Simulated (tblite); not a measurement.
# Run report: C4H4NO, geometry relaxation (part 3 of 3)

The same run, continued: C4H4NO, multiplicity 2, SMILES Cc1[c]noc1; GFN2-xTB geometry optimisation, gas phase (tblite 0.8.0). It belongs to a series of runs on one base structure; here: H removed from aryl C.

Geometry of the input (Å):
```
C  -1.4434  -0.1313  0.0397
C  0.0152  -0.1971  -0.0230
C  0.8431  -1.3582  -0.0776
N  2.1337  -1.0460  -0.1201
O  2.1894  0.3280  -0.0535
C  0.9257  0.8267  -0.0043
H  -1.8243  0.6924  -0.5883
H  -1.9009  -1.0533  -0.3118
H  -1.7832  0.0404  1.0691
H  0.8535  1.9030  0.0473
```

Trajectory as extended XYZ, continued:
```
10
Properties=species:S:1:pos:R:3:forces:R:3 step=41 energy=-474.38509
C    -1.4603   -0.1206    0.0598    0.0010  -0.0150  -0.0020
C     0.0187   -0.1889    0.0145   -0.0010  -0.0080   0.0140
C     0.8678   -1.3112    0.1514    0.0080  -0.0070   0.0040
N     2.1141   -1.0358    0.0815    0.0050   0.0110  -0.0060
O     2.1960    0.3177   -0.1110    0.0020   0.0040  -0.0100
C     0.9438    0.8075   -0.1489   -0.0030   0.0020   0.0070
H    -1.7991    0.8829   -0.1845    0.0020  -0.0070   0.0130
H    -1.8920   -0.8264   -0.6470   -0.0080   0.0020  -0.0150
H    -1.8135   -0.3847    1.0558   -0.0220   0.0170   0.0000
H     0.8334    1.8641   -0.2940    0.0160   0.0020  -0.0050
10
Properties=species:S:1:pos:R:3:forces:R:3 step=42 energy=-474.38521
C    -1.4601   -0.1205    0.0606   -0.0150  -0.0160   0.0000
C     0.0189   -0.1895    0.0156   -0.0070  -0.0030   0.0090
C     0.8684   -1.3112    0.1555    0.0090   0.0090   0.0170
N     2.1144   -1.0344    0.0866    0.0130   0.0030  -0.0190
O     2.1957    0.3182   -0.1121    0.0060  -0.0070  -0.0030
C     0.9433    0.8069   -0.1519   -0.0040  -0.0030   0.0040
H    -1.7977    0.8859   -0.1746    0.0050  -0.0180   0.0150
H    -1.8924   -0.8194   -0.6532   -0.0030   0.0080  -0.0140
H    -1.8154   -0.3943    1.0536   -0.0120   0.0220  -0.0090
H     0.8338    1.8628   -0.3026    0.0080   0.0050  -0.0020
10
Properties=species:S:1:pos:R:3:forces:R:3 step=43 energy=-474.38530
C    -1.4601   -0.1208    0.0612   -0.0230  -0.0130   0.0010
C     0.0190   -0.1899    0.0170   -0.0080   0.0020   0.0050
C     0.8689   -1.3111    0.1581    0.0100   0.0200   0.0240
N     2.1148   -1.0335    0.0889    0.0160  -0.0060  -0.0240
O     2.1955    0.3185   -0.1134    0.0050  -0.0120   0.0030
C     0.9430    0.8067   -0.1533   -0.0040  -0.0050   0.0020
H    -1.7970    0.8873   -0.1689    0.0070  -0.0240   0.0120
H    -1.8922   -0.8156   -0.6570    0.0010   0.0120  -0.0090
H    -1.8179   -0.3991    1.0523   -0.0030   0.0200  -0.0150
H     0.8348    1.8622   -0.3074    0.0000   0.0050   0.0010
10
Properties=species:S:1:pos:R:3:forces:R:3 step=44 energy=-474.38542
C    -1.4605   -0.1214    0.0619   -0.0230  -0.0050   0.0020
C     0.0190   -0.1902    0.0190   -0.0050   0.0060   0.0030
C     0.8698   -1.3108    0.1617    0.0090   0.0260   0.0250
N     2.1155   -1.0326    0.0906    0.0120  -0.0130  -0.0230
O     2.1955    0.3187   -0.1150    0.0010  -0.0120   0.0040
C     0.9427    0.8063   -0.1549   -0.0030  -0.0070   0.0000
H    -1.7961    0.8885   -0.1623    0.0070  -0.0270   0.0060
H    -1.8918   -0.8114   -0.6618    0.0040   0.0180   0.0010
H    -1.8215   -0.4040    1.0508    0.0080   0.0130  -0.0210
H     0.8362    1.8616   -0.3127   -0.0090   0.0000   0.0040
10
Properties=species:S:1:pos:R:3:forces:R:3 step=45 energy=-474.38551
C    -1.4609   -0.1220    0.0624   -0.0160   0.0030   0.0010
C     0.0189   -0.1903    0.0206    0.0010   0.0060   0.0040
C     0.8705   -1.3102    0.1654    0.0050   0.0200   0.0190
N     2.1162   -1.0322    0.0917    0.0030  -0.0110  -0.0140
O     2.1955    0.3187   -0.1162   -0.0030  -0.0080  -0.0020
C     0.9425    0.8061   -0.1562    0.0000  -0.0070   0.0000
H    -1.7953    0.8893   -0.1567    0.0040  -0.0220  -0.0010
H    -1.8916   -0.8078   -0.6659    0.0070   0.0190   0.0080
H    -1.8240   -0.4080    1.0495    0.0120   0.0040  -0.0220
H     0.8370    1.8611   -0.3170   -0.0140  -0.0050   0.0060
10
Properties=species:S:1:pos:R:3:forces:R:3 step=46 energy=-474.38557
C    -1.4611   -0.1224    0.0627   -0.0060   0.0080   0.0000
C     0.0188   -0.1904    0.0213    0.0050   0.0030   0.0070
C     0.8711   -1.3093    0.1692    0.0000   0.0080   0.0110
N     2.1168   -1.0320    0.0931   -0.0050  -0.0040  -0.0030
O     2.1955    0.3186   -0.1167   -0.0030  -0.0030  -0.0100
C     0.9423    0.8057   -0.1579    0.0020  -0.0040   0.0000
H    -1.7946    0.8902   -0.1510    0.0000  -0.0140  -0.0060
H    -1.8919   -0.8037   -0.6699    0.0080   0.0170   0.0110
H    -1.8250   -0.4124    1.0481    0.0120  -0.0040  -0.0180
H     0.8368    1.8604   -0.3213   -0.0130  -0.0070   0.0080
10
Properties=species:S:1:pos:R:3:forces:R:3 step=47 energy=-474.38561
C    -1.4612   -0.1225    0.0628    0.0010   0.0080   0.0000
C     0.0188   -0.1904    0.0216    0.0060   0.0010   0.0100
C     0.8715   -1.3086    0.1729   -0.0040  -0.0020   0.0050
N     2.1172   -1.0318    0.0953   -0.0090   0.0030   0.0050
O     2.1955    0.3186   -0.1171   -0.0010  -0.0010  -0.0170
C     0.9422    0.8052   -0.1599    0.0030  -0.0030   0.0010
H    -1.7939    0.8913   -0.1450   -0.0030  -0.0060  -0.0080
H    -1.8924   -0.7989   -0.6738    0.0090   0.0130   0.0100
H    -1.8250   -0.4177    1.0464    0.0080  -0.0070  -0.0130
H     0.8360    1.8595   -0.3259   -0.0110  -0.0060   0.0080
10
Properties=species:S:1:pos:R:3:forces:R:3 step=48 energy=-474.38566
C    -1.4611   -0.1223    0.0631    0.0050   0.0060   0.0010
C     0.0189   -0.1906    0.0221    0.0050  -0.0010   0.0110
C     0.8720   -1.3079    0.1776   -0.0070  -0.0090   0.0010
N     2.1176   -1.0313    0.0987   -0.0080   0.0080   0.0090
O     2.1955    0.3186   -0.1178    0.0010  -0.0020  -0.0200
C     0.9421    0.8046   -0.1625    0.0020   0.0000   0.0010
H    -1.7931    0.8930   -0.1372   -0.0040   0.0000  -0.0080
H    -1.8929   -0.7924   -0.6787    0.0100   0.0080   0.0070
H    -1.8248   -0.4250    1.0442    0.0040  -0.0070  -0.0080
H     0.8348    1.8581   -0.3321   -0.0080  -0.0030   0.0080
10
Properties=species:S:1:pos:R:3:forces:R:3 step=49 energy=-474.38571
C    -1.4608   -0.1219    0.0636    0.0070   0.0020   0.0020
C     0.0191   -0.1909    0.0232    0.0010   0.0000   0.0100
C     0.8725   -1.3071    0.1838   -0.0070  -0.0100  -0.0020
N     2.1179   -1.0304    0.1032   -0.0060   0.0080   0.0100
O     2.1955    0.3186   -0.1193    0.0020  -0.0050  -0.0190
C     0.9419    0.8037   -0.1659    0.0000   0.0010  -0.0010
H    -1.7922    0.8953   -0.1272   -0.0040   0.0050  -0.0060
H    -1.8932   -0.7839   -0.6851    0.0120   0.0020   0.0020
H    -1.8251   -0.4347    1.0412    0.0000  -0.0060  -0.0040
H     0.8333    1.8562   -0.3400   -0.0050   0.0020   0.0070
10
Properties=species:S:1:pos:R:3:forces:R:3 step=50 energy=-474.38577
C    -1.4605   -0.1215    0.0643    0.0050  -0.0020   0.0040
C     0.0194   -0.1912    0.0253   -0.0030   0.0020   0.0060
C     0.8731   -1.3063    0.1911   -0.0050  -0.0060  -0.0020
N     2.1183   -1.0294    0.1081   -0.0020   0.0040   0.0080
O     2.1955    0.3184   -0.1219    0.0010  -0.0080  -0.0140
C     0.9417    0.8027   -0.1696   -0.0030   0.0030  -0.0040
H    -1.7912    0.8979   -0.1158   -0.0020   0.0060  -0.0020
H    -1.8927   -0.7742   -0.6925    0.0130  -0.0020  -0.0010
H    -1.8263   -0.4459    1.0374   -0.0020  -0.0020  -0.0020
H     0.8317    1.8541   -0.3490   -0.0020   0.0050   0.0070
10
Properties=species:S:1:pos:R:3:forces:R:3 step=51 energy=-474.38582
C    -1.4603   -0.1210    0.0651    0.0060  -0.0040   0.0040
C     0.0196   -0.1911    0.0279   -0.0060   0.0040   0.0010
C     0.8734   -1.3058    0.1963   -0.0020   0.0000  -0.0010
N     2.1185   -1.0287    0.1108    0.0000  -0.0030   0.0050
O     2.1954    0.3180   -0.1249   -0.0020  -0.0070  -0.0060
C     0.9416    0.8020   -0.1719   -0.0050   0.0020  -0.0070
H    -1.7907    0.8994   -0.1090    0.0000   0.0090   0.0010
H    -1.8911   -0.7679   -0.6973    0.0110  -0.0070  -0.0060
H    -1.8282   -0.4529    1.0347   -0.0030  -0.0010   0.0040
H     0.8307    1.8528   -0.3543    0.0000   0.0070   0.0050
10
Properties=species:S:1:pos:R:3:forces:R:3 step=52 energy=-474.38584
C    -1.4602   -0.1207    0.0660   -0.0050  -0.0040   0.0020
C     0.0197   -0.1909    0.0304   -0.0030   0.0050  -0.0020
C     0.8736   -1.3052    0.2017    0.0000   0.0080  -0.0010
N     2.1186   -1.0283    0.1136   -0.0020  -0.0050   0.0020
O     2.1954    0.3174   -0.1277   -0.0050  -0.0050   0.0000
C     0.9415    0.8015   -0.1744   -0.0050   0.0010  -0.0080
H    -1.7900    0.9015   -0.1017    0.0030  -0.0080   0.0060
H    -1.8892   -0.7619   -0.7028    0.0130   0.0010   0.0050
H    -1.8303   -0.4605    1.0324    0.0010   0.0060  -0.0080
H     0.8299    1.8518   -0.3601    0.0020   0.0000   0.0050
10
Properties=species:S:1:pos:R:3:forces:R:3 step=53 energy=-474.38586
C    -1.4602   -0.1206    0.0661    0.0050   0.0000  -0.0010
C     0.0197   -0.1903    0.0315   -0.0020   0.0030  -0.0040
C     0.8730   -1.3055    0.1992    0.0010   0.0050   0.0010
N     2.1181   -1.0291    0.1101   -0.0020  -0.0090   0.0000
O     2.1953    0.3168   -0.1289   -0.0050   0.0030   0.0050
C     0.9416    0.8020   -0.1724   -0.0010   0.0010  -0.0080
H    -1.7909    0.8998   -0.1084    0.0020   0.0040   0.0050
H    -1.8869   -0.7668   -0.6991    0.0020  -0.0090  -0.0070
H    -1.8314   -0.4546    1.0336   -0.0010   0.0010   0.0070
H     0.8305    1.8529   -0.3544    0.0020   0.0020   0.0020
10
Properties=species:S:1:pos:R:3:forces:R:3 step=54 energy=-474.38587
C    -1.4603   -0.1208    0.0659    0.0010   0.0000  -0.0010
C     0.0196   -0.1902    0.0307   -0.0010   0.0020  -0.0020
C     0.8729   -1.3055    0.1979   -0.0010   0.0030   0.0000
N     2.1180   -1.0294    0.1095   -0.0020  -0.0040   0.0010
O     2.1953    0.3169   -0.1280   -0.0030   0.0010   0.0020
C     0.9416    0.8022   -0.1720   -0.0010  -0.0010  -0.0050
H    -1.7909    0.8996   -0.1100    0.0010  -0.0010   0.0040
H    -1.8873   -0.7686   -0.6980    0.0040  -0.0040  -0.0010
H    -1.8308   -0.4529    1.0345    0.0000   0.0020   0.0000
H     0.8308    1.8533   -0.3531    0.0020   0.0010   0.0020
```

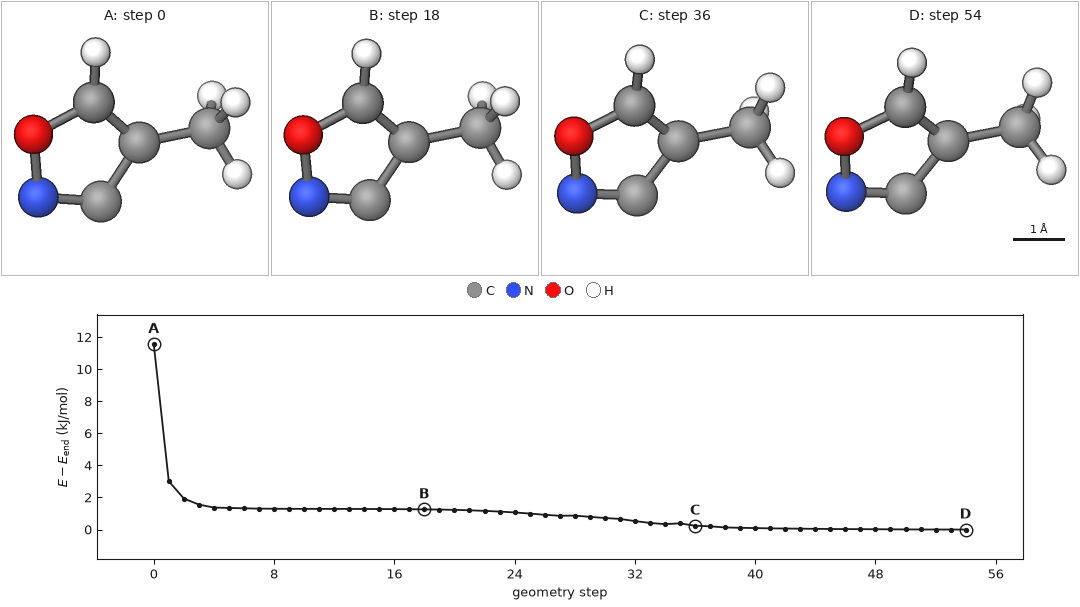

*Frames of the relaxation (ball-and-stick view, seen at a tilt) above the curves, on which the letters mark them (steps are counted from 0).*

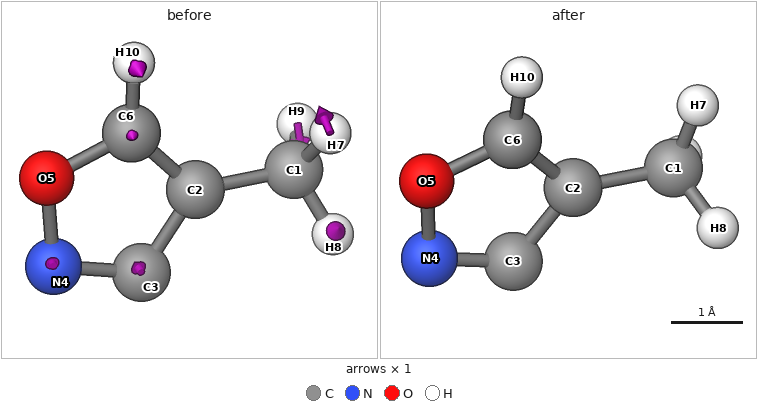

*Before (left) and after (right) the relaxation, at one scale (ball-and-stick view, seen at a tilt). The pink arrows give the displacements, at true length.*

The atom that moves furthest after the best rigid fit is H7 (0.53 Å). Largest moves by element: H 0.53 Å, C 0.27 Å, N 0.22 Å, O 0.08 Å. Among the contacts that change: C3–N4 1.329 → 1.278 Å, C1–C2 1.461 → 1.482 Å, C1–H7 1.104 → 1.087 Å, O5–C6 1.359 → 1.345 Å. Among the angles that change: C2–C6–H10 134.5° → 131.7°, C3–C2–C6 102.9° → 100.5°, C2–C3–N4 111.9° → 114.2°. Over 54 geometry steps the energy falls by 11.6 kJ/mol. The largest force component goes from 2.1 to 0.005 eV/Å. (Atoms are counted from 1 in the order of the input.)

Results in brief:

| quantity | value |
| --- | --- |
| outcome | converged |
| total energy | −474.3859 eV |
| hardware | 1 CPU thread, shared host |
| peak memory | 0.18 GiB |

The GFN2-xTB geometry optimisation behind this (10 atoms in its input) needed 0.15 s of wall time on one thread of Arm Neoverse V2. The machine was shared with other jobs.
